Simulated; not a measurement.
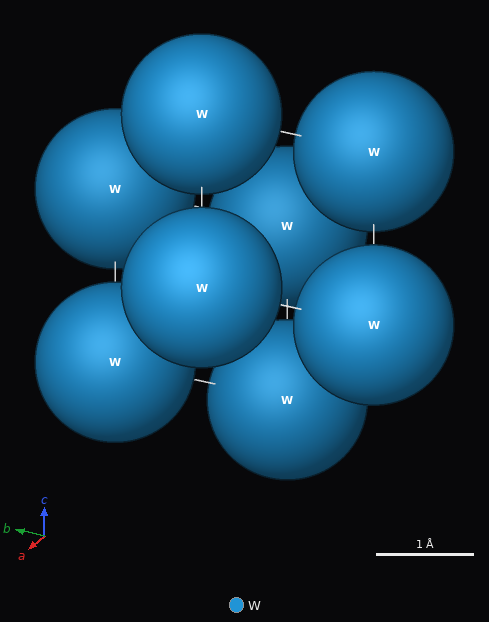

The structure as given in the input (spheres-only view of the cell of the calculation, seen at an oblique angle). An atom can appear more than once, as a periodic image.

**Single-point calculation, with input and output: W (charge −6)**

- system: W (1 atom in the cell, total charge −6)
- method: DFT, LDA, all-electron datasets made for the crystal, no spin polarisation

Some settings of this run were made unusual or wrong on purpose.

Output
```
hamiltonian.pseudopotentials.datasets: crystal makes datasets for this crystal and solves the spheres of its atoms anew in each pass: cutoff 500.0 eV, the density's 2000.0 eV; recipe 81dc2f883d06.33, for an error of 0.50 meV an atom under PBE, 0.5 meV for the cell; an energy difference from a run of another recipe may be off by several times the error for the cell, under r2SCAN by more, where some 0.1 meV an atom stays at smaller errors; W in spheres of 0.990 Å, 14 of its electrons in bands, 14 on its site; only band paths and densities of states list, in semicore columns, the levels of the semicore shells that are solved separately: 4f of W
Engine: dft, x86_64-unknown-linux-gnu
Pseudopotentials: kind: all_electron
Pseudopotential: W, paw, valence charge 28, recommended cutoff 500 eV (normal), crystal/all_electron/lda/scalar/gaussian/W, Koelling and Harmon's equation, gaussian nucleus
Functional definition: SPW92
  exchange = slater_x
  correlation = pw_c
Crystal: 1 atoms, lattice volume = 7.868 Å³
Basis set: ecut = 500 eV, 203 PW (Γ)
Bands: 14, of which v1, the nominal top of the filled ones, is band 10 counted from 1 (9 counted from 0)
Symmetry: 48 space group operations
Space group: Pm-3m (ITA 221), of the structure as read, at distance tolerance 2.0e-5 Å
k-points: 120 of 3375
Non-local potential: W, projectors of the file, l = 0: 2, l = 1: 2, l = 2: 1
PAW form: soft (Blöchl's): semilocal exchange-correlation on the pseudo side does not see the compensation charge
PAW one-centre angular grid: W, 590 points (default); XC on its mesh's 1713 points in the sphere
Initial density: superposition of atomic densities (neutral atoms scaled as one to the charged cell's electrons: chi_scale 0, normalization atom)
Initial wavefunctions: pseudopotential atomic-orbital guess
Functional: x = slater, c = lda
the run starts again with another attempt (closed shells among the bands; recipe 4ba557d16d68.33; cutoff 680.0 eV, the density's 2720.0 eV; 74 passes left). Why: a closed shell that is solved beside the bands lies at 84.17 eV, 0.02 eV from a filled band, too near to be distinguished from it (hamiltonian.pseudopotentials.dataset_attempts: first makes no other)
Basis set: ecut = 680 eV, 305 PW (Γ)
Bands: 21, of which v1, the nominal top of the filled ones, is band 17 counted from 1 (16 counted from 0)
Non-local potential: W, projectors of the file, l = 0: 2, l = 1: 2, l = 2: 1, l = 3: 2
iter 1 solved again at ethr=1.00e-1 eV; its pass at ethr=1.00e-1 eV (dr2=6.77e2 eV) is discarded
SCF iter   1: F=—  HF=-438704.525101 eV  |F-HF|=—  |Δ(HF+E_count)|=         —  Δρ=3.76e0  dr2=6.59e2  ethr=1.00e-1  ⟨swp⟩=2.0  Hψ=14467  notcnv=0
preconditioner: auto → none  [metal: Δε(μ)=0.086 eV  Ē_g=29.932 eV  σ=0.080 eV  W_gap=0.25  n_scr=6 (ndim 8)  ℏωp=76.7 eV  f_vac=0.000  D(μ)=0.56/eV (n_scr^D=6)  sad-step TF]
SCF iter   2: F=—  HF=-438570.875956 eV  |F-HF|=—  |Δ(HF+E_count)|=    1.34e2  Δρ=6.05e-1  dr2=2.40e1  ethr=1.00e-1  ⟨swp⟩=3.3  Hψ=7600  notcnv=0  defer=1
iter 3 solved again at ethr=8.16e-4 eV; its pass at ethr=7.06e-2 eV (dr2=2.78e-1 eV) is discarded
SCF iter   3: F=—  HF=-438526.909885 eV  |F-HF|=—  |Δ(HF+E_count)|=    4.40e1  Δρ=8.24e-2  dr2=2.88e-1  ethr=8.16e-4  ⟨swp⟩=2.1  Hψ=11464  notcnv=0  defer=1
SCF iter   4: F=—  HF=-438526.856468 eV  |F-HF|=—  |Δ(HF+E_count)|=   5.34e-2  Δρ=1.15e-1  dr2=6.99e-1  ethr=8.16e-4  ⟨swp⟩=3.2  Hψ=6854  notcnv=0
SCF iter   5: F=—  HF=-438529.861159 eV  |F-HF|=—  |Δ(HF+E_count)|=    3.00e0  Δρ=1.07e-1  dr2=6.69e-1  ethr=8.16e-4  ⟨swp⟩=3.2  Hψ=6014  notcnv=0
SCF iter   6: F=—  HF=-438529.614228 eV  |F-HF|=—  |Δ(HF+E_count)|=   2.47e-1  Δρ=2.06e-2  dr2=1.79e-2  ethr=8.16e-4  ⟨swp⟩=3.0  Hψ=6643  notcnv=0
SCF iter   7: F=—  HF=-438529.587995 eV  |F-HF|=—  |Δ(HF+E_count)|=   2.62e-2  Δρ=6.52e-3  dr2=1.93e-3  ethr=5.28e-5  ⟨swp⟩=3.0  Hψ=7686  notcnv=0
SCF iter   8: F=—  HF=-438529.588412 eV  |F-HF|=—  |Δ(HF+E_count)|=   4.18e-4  Δρ=4.19e-3  dr2=6.84e-4  ethr=5.68e-6  ⟨swp⟩=2.0  Hψ=4579  notcnv=0
SCF iter   9: F=—  HF=-438529.588120 eV  |F-HF|=—  |Δ(HF+E_count)|=   2.92e-4  Δρ=2.52e-3  dr2=2.46e-4  ethr=2.01e-6  ⟨swp⟩=2.0  Hψ=4578  notcnv=0
SCF iter  10: F=—  HF=-438529.587953 eV  |F-HF|=—  |Δ(HF+E_count)|=   1.67e-4  Δρ=5.65e-4  dr2=1.25e-5  ethr=7.23e-7  ⟨swp⟩=3.0  Hψ=7032  notcnv=0
SCF iter  11: F=—  HF=-438529.587947 eV  |F-HF|=—  |Δ(HF+E_count)|=   6.01e-6  Δρ=1.50e-5  dr2=4.51e-9  ethr=3.68e-8  ⟨swp⟩=3.0  Hψ=6585  notcnv=0
SCF iter  12: F=-438529.587947 eV  HF=-438529.587947 eV  |F-HF|=3.49e-10  |Δ(HF+E_count)|=   7.22e-9  Δρ=3.39e-6  dr2=3.66e-10  ethr=1.33e-11  ⟨swp⟩=3.0  Hψ=6625  notcnv=0
SCF 1 converged in 12 iterations: F = -438529.587943 eV  dr2 = 3.66e-10
  Residual-converged pass: ⟨swp⟩=1.4  Hψ=2575  notcnv=0  max |occ|·‖R‖ = 3.7e-6 eV (tolerance 3.7e-6 eV)  dr2=3.65e-10  dr2_onsite=1.50e-8  max |Δocc| = 1.1e-12
  greatest PAW one-centre occupation: 0.989 electrons in one spin orbital (limit 2), on the W atom at site 0 (counted from 0), in its partial waves of l = 0
```

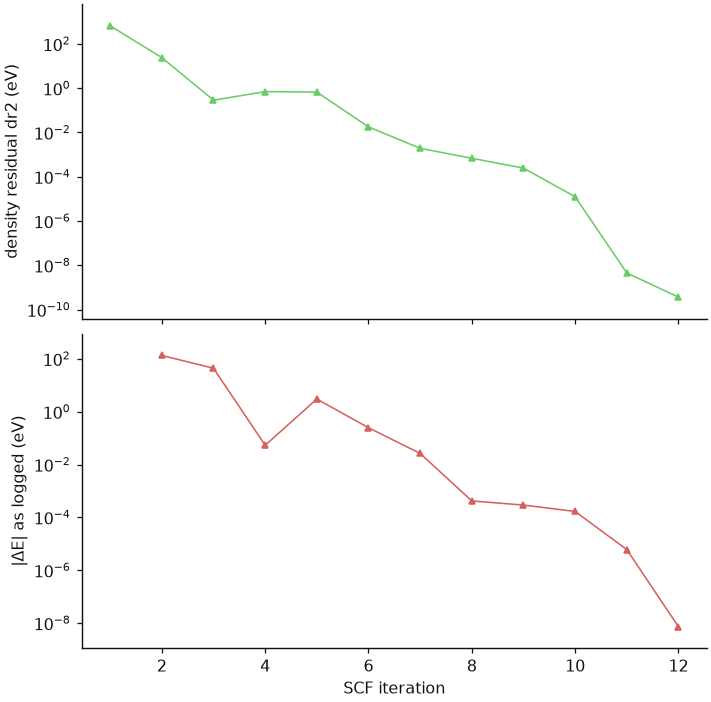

Convergence of the self-consistent field: density residual dr2 and size of the energy change against the SCF iteration. The residual comes down, with one marked jump up, by a factor of about 2.5, at step 4.

```
SCF converged after 12 iterations
Free energy (F): -438529.587943 eV
Harris-Foulkes:  -438529.587943 eV  (|F-HF|=3.49e-10)
Internal energy: -438529.581857 eV  (E = F + TS)
E sigma→0 (E₀):  -438529.584900 eV
Entropy (-TS):   -0.006087 eV (-6.087 meV/atom)
Past the cutoff: the bands carry plane waves up to 1.75 times it, of which those up to 1.5 times it add -0.000711 eV an atom, each by itself; the spheres take 0.000547 eV an atom off the energy for waves past 1.75 times it
By the cutoff:   a pressure is off by up to 0.017 GPa (1.2 times the spheres' own share and the shells' term, over an atom's volume, and 0.004 GPa: a bound that held against runs at twice the plane waves)
Past the cutoffs: a stress includes 0.0101 GPa for waves and charges beyond them, in addition to the slope of what the spheres take
In the spheres:  the bands' charges fall short by 1.7e-6 e at most (sound up to 1e-3)
Fermi energy:    75.250969 eV
--- Per-component energies (eV) ---
  E_band       = 1292.511664
  E_kinetic    = 1160.529151
  E_local      = -4110.645722  (includes V_loc(G=0)·N_el)
  E_nonlocal   = -673.299100
  E_hartree    = 2231.802629
  E_xc         = -395.216999
  E_vxc        = -515.887843  (∫ρ·V_xc dr)
  E_paw        = -446889.577687  (= ΣΔE_a)
  E_vpaw       = -17230.916572  (= ΣTr[D̂ρ^β])
  E_ewald      = -8052.302169
  E_smearing   = -0.006087  (= −TS)
  E_closure    = 18199.128040  (closes the sum)
  E_deformation_potential = -449.178418  (in the stress; not in F)
  Σ components = -438529.587943   (vs F -438529.587943, Δ=0.00e0)
  The terms above E_closure are by the made datasets' own strengths, without shells solved beside the bands.
--- Forces (eV/Å), atoms counted from 1 ---
  atom   1  W     -0.00000000     0.00000000     0.00000000
  max |Σ_I F_I| component: 3.78e-31 eV/Å
--- Stress (GPa, compression-positive) ---
       54.755070       0.000000       0.000000
        0.000000      54.755070       0.000000
        0.000000       0.000000      54.755070
  P = ⅓ Tr σ = 54.7551 GPa (547.551 kbar)
--- Band table (eV; the first three rows and the last of 120) ---
  k-point 0: bands = ["-16.6233", "24.4669", "24.4669", "24.4669", "34.9383", "34.9383", "34.9383", "35.4804", "35.5357", "35.5357", "35.5357", "45.0599", "46.7033", "46.7033", "72.8295", "72.8295", "72.8295", "81.8157", "81.8157", "81.8157"]
  k-point 1: bands = ["-16.5465", "23.7181", "24.5306", "24.5306", "34.9206", "34.9503", "34.9503", "35.4076", "35.4748", "35.5386", "35.5386", "45.4454", "46.8189", "47.6384", "71.4873", "71.4873", "72.9092", "80.3387", "82.9577", "82.9577"]
  k-point 2: bands = ["-16.3247", "21.8401", "24.7130", "24.7130", "34.8717", "34.9852", "34.9852", "35.1583", "35.4588", "35.5476", "35.5476", "46.1174", "47.1534", "50.3730", "68.7556", "68.7556", "73.1384", "77.5137", "83.5940", "85.0149"]
  k-point 119: bands = ["-10.6925", "17.1910", "17.1960", "17.1960", "34.7175", "35.1650", "35.1749", "35.1749", "35.4565", "35.4565", "35.4699", "45.1170", "45.2925", "45.2925", "59.0324", "82.5553", "82.5553", "91.4377", "93.6266", "93.6266"]
```

The run was set up as follows.

Input file
```yaml
crystal:
  lattice:
    - [1.9889445491, 0.0, 0.0]
    - [0.0, 1.9889445491, 0.0]
    - [0.0, 0.0, 1.9889445491]
  atoms:
    - { symbol: W, position: [0.0, 0.0, 0.0] }
kpoints:
  mp_grid: { grid: [15, 15, 15] }
scf:
  occupations: { method: fermi_dirac, width: 0.08 }
  max_iter: 75
hamiltonian:
  xc: lda
  pseudopotentials: { kind: all_electron, datasets: crystal }
output:
  forces: true
  stress: true
  eigenvalues: true
total_charge: -6
```

Command:
```bash
dft run input.yaml --threads 1 --pin off --max-ram 2048MiB --backend cpu --events-out ev --progress --plain --runs-dir out
```

What the run reported

- outcome: converged
- space group (tolerance 0.01 Å): Pm-3m (221)
- electrons in bands (core shells apart): 34
- free energy: −438529.5879 eV
- Fermi energy: 75.251 eV
- pressure: 54.76 GPa
- largest force (length of the vector): under 0.001 eV/Å
- hardware: 1 thread of AMD EPYC (Zen 3), 64 GiB of memory available, shared host
- wall time: 26 s
- peak memory: 0.68 GiB

Diagnosis

A setting was made wrong on purpose: a charge that the system can't hold (`total_charge`). The cell cannot bind or give up so many electrons; the background charge dominates. The program still converged, but the numbers can't be taken as results for the intended system. The cell is charged and computed with a neutralising background, so its energy and pressure depend on the cell and aren't those of a real crystal.
